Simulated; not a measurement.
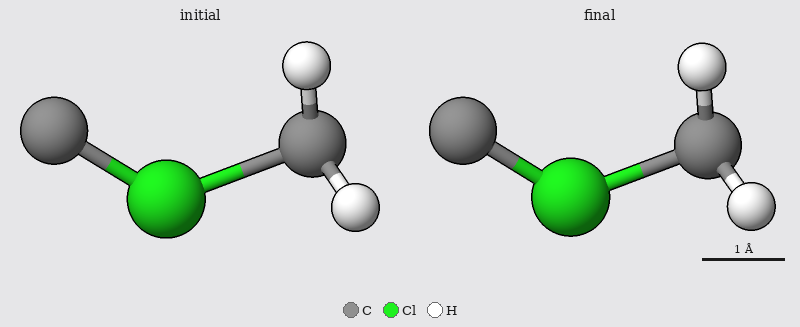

The structure of C2H2Cl (charge −1) before (left) and after (right) a relaxation, at one scale.

A ball-and-stick model, seen at a tilt.

All numbers below come from an electronic-structure code, RKS PBE0-D4/def2-TZVPD. Settings: force threshold 0.005 eV/Å; at most 200 steps.

**Summarise the run.**

After 8 accepted moves (10 points after the start) the energy has fallen by 2.06 kcal/mol. The largest force component goes from 0.66 to 0.0012 eV/Å. The line search rejected the trial steps at points 3, 7 of the run, counted from 0. The atom that moves furthest after the best rigid fit is a C atom (0.12 Å). Largest moves by element: C 0.12 Å, Cl 0.08 Å, H 0.06 Å. Near-neighbour distances that change, for instance: C–Cl 1.913 → 1.795 Å, C–Cl 1.634 → 1.595 Å, C–H 1.118 → 1.100 Å. Among the angles between lasting bonds that change: Cl–C–H 100.6° → 102.8°.

Time and hardware: the PBE0-D4/def2-TZVPD run behind this (5 atoms in its input) took 19 s on 2 threads of Arm Neoverse V2. Command: `dft run in.yaml --threads 2 --pin off --events-out ev --progress --plain --max-ram 4352MiB`. The host was shared with other jobs. The program was a development build.
